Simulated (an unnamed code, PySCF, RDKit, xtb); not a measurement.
# ZnAlSiH3O: a search for the lowest isomer, part 2 of 3

Task: start from the formula ZnAlSiH3O, draw up candidate structures, narrow them down in stages, and characterise the one that lies lowest at 298.15 K.

xtb, the unnamed code and PySCF; isolated molecules. Earlier steps stand in the parts before.

## Step 6: Relaxing the best candidates

3 candidates are relaxed at r2SCAN-D4/def2-SVP (chosen among the lowest in one piece). The first, c304b:

File input.yaml:

```yaml
crystal:
  periodic: [false, false, false]
  atoms:
    - symbol: Al
      position_ang: [-2.939009, -2.210395, 2.838478]
    - symbol: O
      position_ang: [-1.545418, -1.388219, 2.308957]
    - symbol: Si
      position_ang: [-0.223939, -0.609838, 1.766231]
    - symbol: Zn
      position_ang: [-3.382506, -2.751138, 0.269666]
    - symbol: H
      position_ang: [0.940883, -1.388534, 2.186173]
    - symbol: H
      position_ang: [-0.333133, -0.559648, 0.302290]
    - symbol: H
      position_ang: [-0.237043, 0.729926, 2.351046]
basis:
  gaussian:
    orbitals: def2-SVP
magnetization:
  spin_polarized: false
hamiltonian:
  xc: r2scan
  dispersion: d4
scf:
  lower_state_search: "off"
relax:
  f_tol: 0.003
```

On the command line:

```console
$ dft run input.yaml --threads 1 --pin off --max-ram 2610MiB --events-out events.jsonl --progress --plain --runs-dir runs
```

Output (excerpt; [...] marks lines left out):

```text
Warning: RAYON_NUM_THREADS=1 ignored (pool sized by the plan → 1); use --threads N
[...]
Functional definition: r2SCAN
  name "r2SCAN"
[...]
1064 factors; their error is unknown
[...]
mean field -64975.47476653 eV, -2387.8046557113 hartree, gradient 4.4e-6 eV, S^2 0.000000; 0 other end points of the search recorded, 0 dependent functions left out
[...]
reference -64975.47477970 eV, -2387.8046561954 hartree; 34, 34 occupied and 62, 62 virtual orbitals, 1064 factors
[...]
Atom 3 at    -3.873372    -2.895663     0.120397 Å, force     0.000366     0.000221     0.000687 eV/Å
Atom 4 at     1.083175    -1.231141     2.299425 Å, force     0.000582    -0.000091     0.000117 eV/Å
Atom 5 at    -0.147473    -0.556961     0.320321 Å, force     0.000135    -0.000205    -0.000510 eV/Å
Atom 6 at    -0.208164     0.822376     2.315077 Å, force     0.000252     0.000585     0.000374 eV/Å
Dipole moment:    -0.095351    -0.058705    -0.151973 e Å
Checks for a lower state left out: stability, starts, cluster_reference, orbital_swaps, neighbouring_geometries, increment
```

Run time: 46 s. Hardware: 1 thread of Intel Xeon 6975P-C (Granite Rapids), shared host.

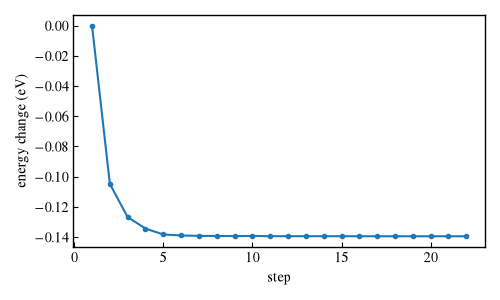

Energy along the run, all evaluated steps.

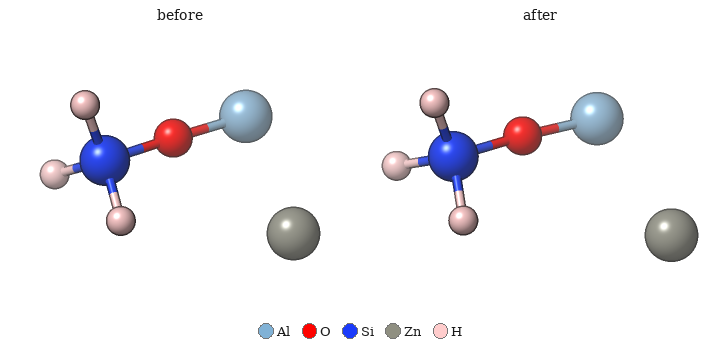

Before and after, at one scale.

After the run. Bond lengths: Al1–O2 1.722 Å, O2–Si3 1.654 Å, Al1–Zn4 2.914 Å, Si3–H5 1.494 Å, Si3–H6 1.496 Å, Si3–H7 1.494 Å. Angles: Al1–O2–Si3 176.7°, O2–Al1–Zn4 97.5°, O2–Si3–H5 110.6°, O2–Si3–H6 110.2°, O2–Si3–H7 110.6°, H5–Si3–H6 108.5°, H5–Si3–H7 108.5°, H6–Si3–H7 108.4°.

## Step 7: Ranking at r2SCAN-D4/def2-SVP

```
 label     spin  r2SCAN-D4/def2-SVP (kcal/mol)  r2SCAN-D4/def2-SVP, relaxed (kcal/mol)  time
 c304b  singlet                            0.0                                     0.0  46 s
 c691b  singlet                           25.2                                    23.7  31 s
c454ar  singlet                           24.8                                    28.0  10 s
```

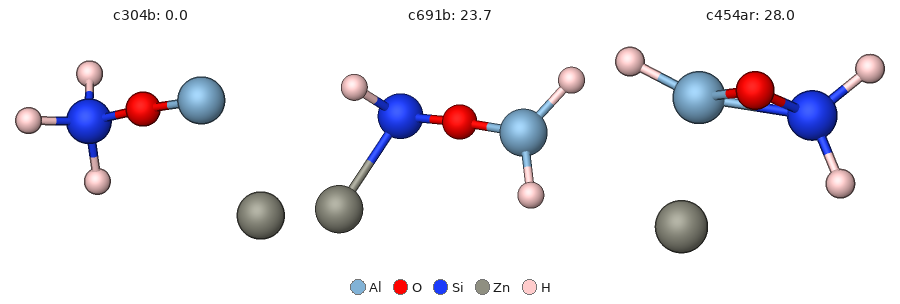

The relaxed structures, with energies at r2SCAN-D4/def2-SVP in kcal/mol.

## Step 8: Vibrations and thermal terms

The lowest few in one piece go on as finalists. Harmonic vibrations at r2SCAN-D4/def2-SVP test each finalist and give the zero-point energy and the thermal terms. The first, c304b:

File input.yaml:

```yaml
crystal:
  periodic: [false, false, false]
  atoms:
    - {symbol: Al, position_ang: [-2.901665, -2.309115, 2.804470]}
    - {symbol: O, position_ang: [-1.498261, -1.421912, 2.347240]}
    - {symbol: Si, position_ang: [-0.174404, -0.585429, 1.815911]}
    - {symbol: Zn, position_ang: [-3.873372, -2.895663, 0.120397]}
    - {symbol: H, position_ang: [1.083175, -1.231141, 2.299425]}
    - {symbol: H, position_ang: [-0.147473, -0.556961, 0.320321]}
    - {symbol: H, position_ang: [-0.208164, 0.822376, 2.315077]}
basis:
  gaussian:
    orbitals: def2-SVP
total_charge: 0
hamiltonian:
  xc: r2scan
  dispersion: d4
scf:
  lower_state_search: "off"
phonons: {}
```

On the command line:

```console
$ dft run input.yaml --threads 1 --pin off --max-ram 2610MiB --events-out events.jsonl --progress --plain --runs-dir runs
```

Output (excerpt; [...] marks lines left out):

```text
Warning: RAYON_NUM_THREADS=1 ignored (pool sized by the plan → 1); use --threads N
[... 2 set-up lines as earlier in the session ...]
[...]
1064 factors; their error is unknown
[...]
mean field -64975.61204852 eV, -2387.8097007314 hartree, gradient 6.4e-6 eV, S^2 0.000000; 0 other end points of the search recorded, 0 dependent functions left out
[...]
reference -64975.61206226 eV, -2387.8097012363 hartree; 34, 34 occupied and 62, 62 virtual orbitals, 1064 factors
[...]
Atom 5 at    -0.147473    -0.556961     0.320321 Å, force     0.000096    -0.000228    -0.000443 eV/Å
Atom 6 at    -0.208164     0.822376     2.315077 Å, force     0.000392     0.000608     0.000342 eV/Å
Dipole moment:    -0.095364    -0.058714    -0.151969 e Å
Vibrations: 22.35 32.94 88.24 101.33 141.99 527.54 731.38 733.43 951.33 951.42 988.50 1073.64 2205.94 2217.24 2219.80 cm⁻¹, zero-point energy 0.805095 eV
Checks for a lower state left out: stability, starts, cluster_reference, orbital_swaps, neighbouring_geometries, increment
```

It took 72 s on 1 thread of Intel Xeon 6975P-C (Granite Rapids), shared host.

## Step 9: Zero-point energy and free-energy terms

At 298.15 K and 1 atm, ideal gas, rigid rotor and harmonic oscillator:

```
 label                  SMILES     spin  point group  lowest mode (cm⁻¹)  zero-point (kcal/mol)  G − E (kcal/mol)
 c304b     [SiH3][O][Al][Zn] ‡  singlet           Cs                  22                   18.6              -4.0
 c691b    [AlH2][O][SiH][Zn] ‡  singlet           C1                  37                   15.9              -5.9
c454ar  [Zn][AlH]1[O][SiH2]1 ‡  singlet           C1                  44                   17.5              -3.2
```

Chiral structures get −RT ln 2 for their mirror image.

‡ marks the bonded skeleton alone, with all bonds drawn single: no Lewis structure was assigned that passes a check against the bond lengths.

## Step 10: The final energy

Single points at CCSD(T)/def2-SVP + MP2/def2-TZVPP - MP2/def2-SVP on the refined geometries decide the order.

c304b, CCSD(T)/def2-SVP:

input.yaml: that of step 8 with these lines changed.

```diff
@@ -11,10 +11,3 @@
 basis:
-  gaussian:
-    orbitals: def2-SVP
-total_charge: 0
-hamiltonian:
-  xc: r2scan
-  dispersion: d4
-scf:
-  lower_state_search: "off"
-phonons: {}
+  gaussian: {orbitals: def2-SVP}
+correlation: {method: ccsd_t, frozen_orbitals: {O: 1, Al: 5, Si: 5, H: 0, Zn: 5}}
```

On the command line:

```console
$ dft run input.yaml --threads 1 --pin off --max-ram 2610MiB --events-out events.jsonl --progress --plain --runs-dir runs
```

Output (excerpt; [...] marks lines left out):

```text
Warning: RAYON_NUM_THREADS=1 ignored (pool sized by the plan → 1); use --threads N
Functional definition: HF
  name "HF"
[...]
899 factors; integrals over basis functions are off by at most 1.2e-3 eV
[...]
mean field -64895.58664917 eV, -2384.8688215486 hartree, gradient 1.3e-6 eV, S^2 0.000000; 0 other end points of the search recorded, 0 dependent functions left out; unrestricted orbitals would lower it
16 core orbitals not correlated, not the lowest: weight in the atoms' cores, before any rotation towards them, 1.000 or more for the frozen orbitals, at most 0.000 for the correlated occupied ones
reference -64895.58664917 eV, -2384.8688215486 hartree; 18, 18 occupied and 62, 62 virtual orbitals, 899 factors
second order -18.75013749 eV of doubles, -0.00000000 eV of singles
cycle   1  -18.33998458 eV  change    4.1e-1 eV  update   1.3e-1
[...]
cycle  10  -19.17849187 eV  change   -3.7e-5 eV  update   2.1e-5
perturbative correction -0.54502399 eV, -0.0200292623 hartree
Total energy: -64915.31016503 eV, -2385.5936473874 hartree
```

It took 8.1 s on 1 thread of Intel Xeon 6975P-C (Granite Rapids), shared host.

## Step 11: c304b at MP2/def2-TZVPP

input.yaml: that of step 10 with these lines changed.

```diff
@@ -11,3 +11,3 @@
 basis:
-  gaussian: {orbitals: def2-SVP}
-correlation: {method: ccsd_t, frozen_orbitals: {O: 1, Al: 5, Si: 5, H: 0, Zn: 5}}
+  gaussian: {orbitals: def2-TZVPP}
+correlation: {method: mp2, frozen_orbitals: {O: 1, Al: 5, Si: 5, H: 0, Zn: 5}}
```

On the command line:

```console
$ dft run input.yaml --threads 1 --pin off --max-ram 2610MiB --events-out events.jsonl --progress --plain --runs-dir runs
```

Output (excerpt; [...] marks lines left out):

```text
Warning: RAYON_NUM_THREADS=1 ignored (pool sized by the plan → 1); use --threads N
[... 2 set-up lines as earlier in the session ...]
[...]
1382 factors; integrals over basis functions are off by at most 9.8e-4 eV
[...]
mean field -64910.11612987 eV, -2385.4027701157 hartree, gradient 2.6e-6 eV, S^2 0.000000; 0 other end points of the search recorded, 0 dependent functions left out; unrestricted orbitals would lower it
16 core orbitals not correlated, not the lowest: weight in the atoms' cores, before any rotation towards them, 1.000 or more for the frozen orbitals, at most 0.000 for the correlated occupied ones
reference -64910.11612987 eV, -2385.4027701157 hartree; 18, 18 occupied and 187, 187 virtual orbitals, 1382 factors
second order -33.96067360 eV of doubles, -0.00000000 eV of singles
Total energy: -64944.07680347 eV, -2386.6508018513 hartree
```

Run time: 6.9 s. Hardware: 1 thread of Intel Xeon 6975P-C (Granite Rapids), shared host.

## Step 12: c691b at CCSD(T)/def2-SVP

File input.yaml:

```yaml
crystal:
  periodic: [false, false, false]
  atoms:
    - symbol: Al
      position_ang: [-0.364852, 0.300935, 1.995289]
    - symbol: O
      position_ang: [-1.406414, -0.957118, 1.511686]
    - symbol: Si
      position_ang: [-2.360058, -2.170897, 0.866960]
    - symbol: Zn
      position_ang: [-0.894945, -4.220175, 0.900825]
    - symbol: H
      position_ang: [1.162528, -0.062312, 2.206909]
    - symbol: H
      position_ang: [-0.976323, 1.745953, 2.193521]
    - symbol: H
      position_ang: [-2.910871, -2.795593, 2.182229]
basis:
  gaussian:
    orbitals: def2-SVP
correlation:
  method: ccsd_t
  frozen_orbitals: {O: 1, Al: 5, Si: 5, H: 0, Zn: 5}
```

On the command line:

```console
$ dft run input.yaml --threads 1 --pin off --max-ram 2610MiB --events-out events.jsonl --progress --plain --runs-dir runs
```

Output (excerpt; [...] marks lines left out):

```text
Warning: RAYON_NUM_THREADS=1 ignored (pool sized by the plan → 1); use --threads N
[... 2 set-up lines as earlier in the session ...]
[...]
904 factors; integrals over basis functions are off by at most 9.7e-4 eV
[...]
mean field -64894.09359811 eV, -2384.8139529339 hartree, gradient 1.1e-6 eV, S^2 0.000000; 1 other end points of the search recorded, 0 dependent functions left out; unrestricted orbitals would lower it
16 core orbitals not correlated, not the lowest: weight in the atoms' cores, before any rotation towards them, 1.000 or more for the frozen orbitals, at most 0.000 for the correlated occupied ones
reference -64894.09359811 eV, -2384.8139529339 hartree; 18, 18 occupied and 62, 62 virtual orbitals, 904 factors
second order -19.00993213 eV of doubles, -0.00000000 eV of singles
cycle   1  -18.49577362 eV  change    5.1e-1 eV  update   1.4e-1
[...]
cycle  12  -19.35194555 eV  change   -2.7e-5 eV  update   1.6e-5
perturbative correction -0.59049085 eV, -0.0217001385 hartree
Total energy: -64914.03603451 eV, -2385.5468239541 hartree
```

Wall time 9.3 s (1 thread of Intel Xeon 6975P-C (Granite Rapids), shared host).

For c304b, c691b, c454ar the log finds that unrestricted Hartree-Fock orbitals lie lower, a sign to watch the closed-shell reference there.

## Step 13: The ranking

Energies in kcal/mol from c304b; G adds the thermal terms to the CCSD(T)/def2-SVP + MP2/def2-TZVPP - MP2/def2-SVP energy. The columns left of the relaxed level are at the tight-binding geometries, except for labels with r, relaxed at the screening level.

```
 label                  SMILES     spin  r2SCAN-D4/def2-SVP  r2SCAN-D4/def2-SVP, relaxed  HF/def2-SVP  MP2/def2-SVP  CCSD(T)/def2-SVP + MP2/def2-TZVPP - MP2/def2-SVP     G  share at equilibrium     T1
 c304b     [SiH3][O][Al][Zn] ‡  singlet                 0.0                          0.0          0.0           0.0                                               0.0   0.0               100.0 %  0.013
 c691b    [AlH2][O][SiH][Zn] ‡  singlet                25.2                         23.7         34.4          28.4                                              30.7  28.7               < 0.1 %  0.014
c454ar  [Zn][AlH]1[O][SiH2]1 ‡  singlet                24.8                         28.0         51.1          36.1                                              38.2  39.0               < 0.1 %  0.015
```

‡ marks the bonded skeleton alone, with all bonds drawn single: no Lewis structure was assigned that passes a check against the bond lengths.

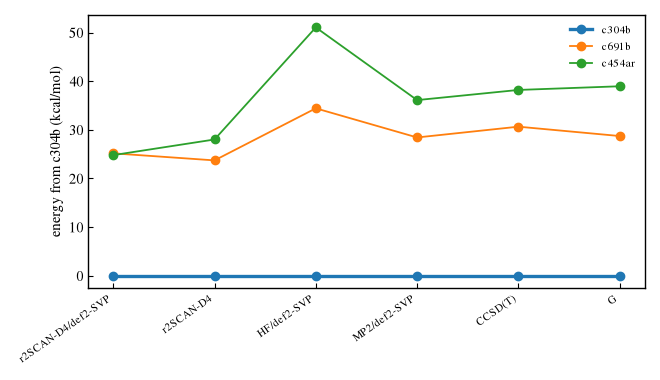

The finalists at each level, measured from c304b.

Lowest found: c304b, `[SiH3][O][Al][Zn]` ‡, a singlet of point group Cs. Bond lengths: Al1–O2 1.722 Å, O2–Si3 1.654 Å, Al1–Zn4 2.914 Å, Si3–H5 1.494 Å, Si3–H6 1.496 Å, Si3–H7 1.494 Å. Angles: Al1–O2–Si3 176.7°, O2–Al1–Zn4 97.5°, O2–Si3–H5 110.6°, O2–Si3–H6 110.2°, O2–Si3–H7 110.6°, H5–Si3–H6 108.5°, H5–Si3–H7 108.5°, H6–Si3–H7 108.4°.

```xyz
7

Al   -2.9017   -2.3091    2.8045
O    -1.4983   -1.4219    2.3472
Si   -0.1744   -0.5854    1.8159
Zn   -3.8734   -2.8957    0.1204
H     1.0832   -1.2311    2.2994
H    -0.1475   -0.5570    0.3203
H    -0.2082    0.8224    2.3151
```

‡ marks the bonded skeleton alone, with all bonds drawn single: no Lewis structure was assigned that passes a check against the bond lengths.

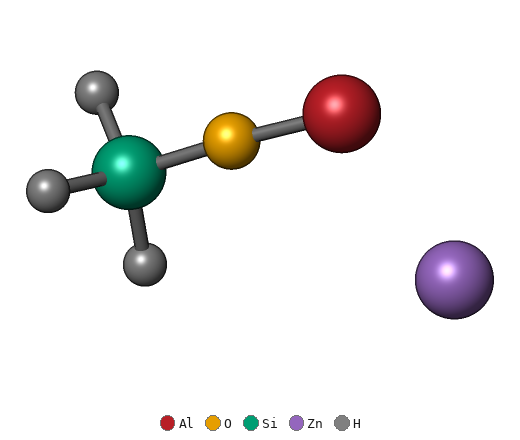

The lowest structure found, seen from a chosen angle (aluminium red, oxygen amber, silicon teal, zinc purple, hydrogen grey).

## Step 14: Density, orbitals and dipole (PBE0/def2-TZVPD)

File input.yaml:

```yaml
crystal:
  periodic: [false, false, false]
  atoms:
    - symbol: Al
      position_ang: [-2.901665, -2.309115, 2.804470]
    - symbol: O
      position_ang: [-1.498261, -1.421912, 2.347240]
    - symbol: Si
      position_ang: [-0.174404, -0.585429, 1.815911]
    - symbol: Zn
      position_ang: [-3.873372, -2.895663, 0.120397]
    - symbol: H
      position_ang: [1.083175, -1.231141, 2.299425]
    - symbol: H
      position_ang: [-0.147473, -0.556961, 0.320321]
    - symbol: H
      position_ang: [-0.208164, 0.822376, 2.315077]
basis:
  gaussian:
    orbitals: def2-TZVPD
hamiltonian:
  xc: pbe0
output:
  forces: true
  orbitals: {seedname: orbitals}
```

On the command line:

```console
$ dft run input.yaml --threads 1 --pin off --max-ram 2610MiB --events-out events.jsonl --progress --plain --runs-dir runs
```

Output (excerpt; [...] marks lines left out):

```text
Warning: RAYON_NUM_THREADS=1 ignored (pool sized by the plan → 1); use --threads N
Functional definition: PBE0
  name "PBE0"
[...]
1464 factors; their error is unknown
[...]
mean field -64978.17944417 eV, -2387.9040507812 hartree, gradient 1.3e-5 eV, S^2 0.000000; 0 other end points of the search recorded, 0 dependent functions left out
[...]
reference -64978.17948134 eV, -2387.9040521471 hartree; 34, 34 occupied and 170, 170 virtual orbitals, 1464 factors
[...]
Atom 2 at    -0.174404    -0.585429     1.815911 Å, force    -0.500735    -0.315632     0.184241 eV/Å
Atom 3 at    -3.873372    -2.895663     0.120397 Å, force    -0.058731    -0.035277    -0.182508 eV/Å
Atom 4 at     1.083175    -1.231141     2.299425 Å, force    -0.121655     0.036817    -0.027859 eV/Å
Atom 5 at    -0.147473    -0.556961     0.320321 Å, force    -0.022526    -0.015474     0.132519 eV/Å
Atom 6 at    -0.208164     0.822376     2.315077 Å, force    -0.019585    -0.125263    -0.028854 eV/Å
Dipole moment:    -0.154418    -0.096461    -0.084522 e Å
```

Run time: 8.7 s. Hardware: 1 thread of Intel Xeon 6975P-C (Granite Rapids), shared host; peak memory 0.6 GiB.

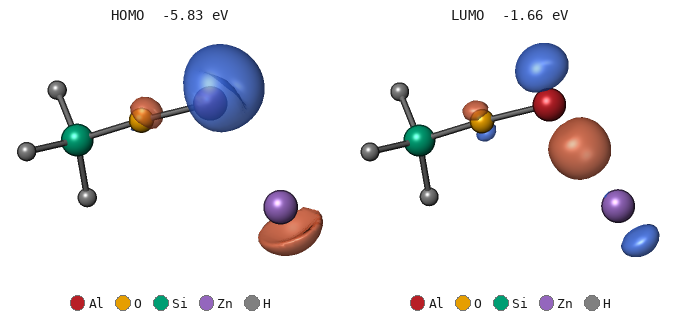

Frontier orbitals of this run, surfaces at ±0.2 Å^-3/2.

(Part 2 of 3 ends here.)
